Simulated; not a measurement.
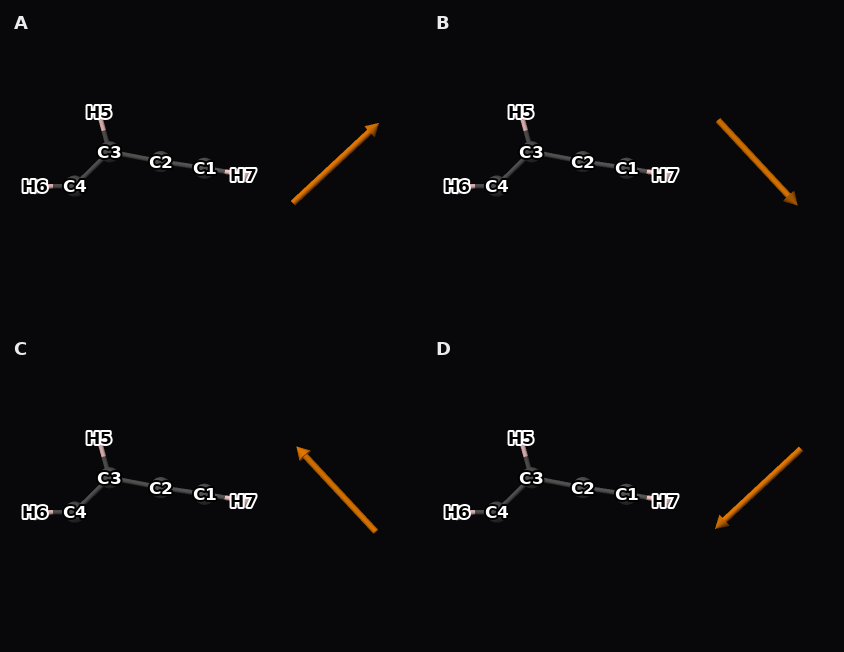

The same molecule four times, each with an arrow. Charge 0, doublet. The computed structure is the end point of a PBE0-D4/def2-TZVP optimisation. No frequency run is at hand to confirm it as a minimum. Method: UKS PBE0-D4/def2-TZVP.

Question: Which arrow points along the dipole moment, from the negative to the positive end?

Answer: C. The dipole moment is 0.87 D; it points from the side of H7 to the side of H5 (the outermost atoms at the two ends).

Timing: a run of the PBE0-D4/def2-TZVP calculation behind this (7 atoms in its input) took 37 s of wall time on 2 threads of Intel Xeon Platinum 8259CL. The host was shared with other jobs. The program was a development build.
